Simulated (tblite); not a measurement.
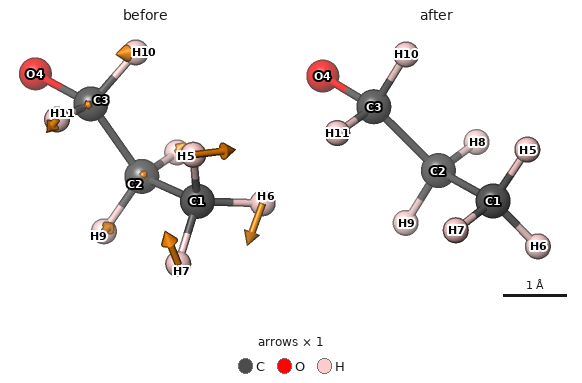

The structure of C3H7O (multiplicity 2) before (left) and after (right) a relaxation, at one scale. The orange arrows give the displacements, at their true length.

A ball-and-stick model, seen from a free direction.

All numbers below come from tblite, GFN2-xTB geometry optimisation, gas phase. 

### What changed between the two?

H5 moves most after the best rigid fit: 0.80 Å. By element the largest moves are H 0.80 Å, C 0.15 Å, O 0.07 Å. Among the contacts that change: C3–O4 1.401 → 1.308 Å, C1–H5 1.126 → 1.088 Å, C1–H6 1.112 → 1.087 Å, C2–C3 1.519 → 1.531 Å. Among the angles between lasting bonds that change: H10–C3–H11 107.9° → 99.0°, C1–C2–C3 104.7° → 112.2°, C2–C3–O4 111.5° → 118.1°. Among other motions, groups turn about C1–C2 by about 50°. After 70 geometry steps the energy has fallen by 11.5 kcal/mol.

Run time: the GFN2-xTB geometry optimisation behind this (11 atoms in its input) took 0.23 s (wall time) on one thread of Arm Neoverse V1, with a peak memory of 0.18 GiB. The host was shared, so the time is rough.
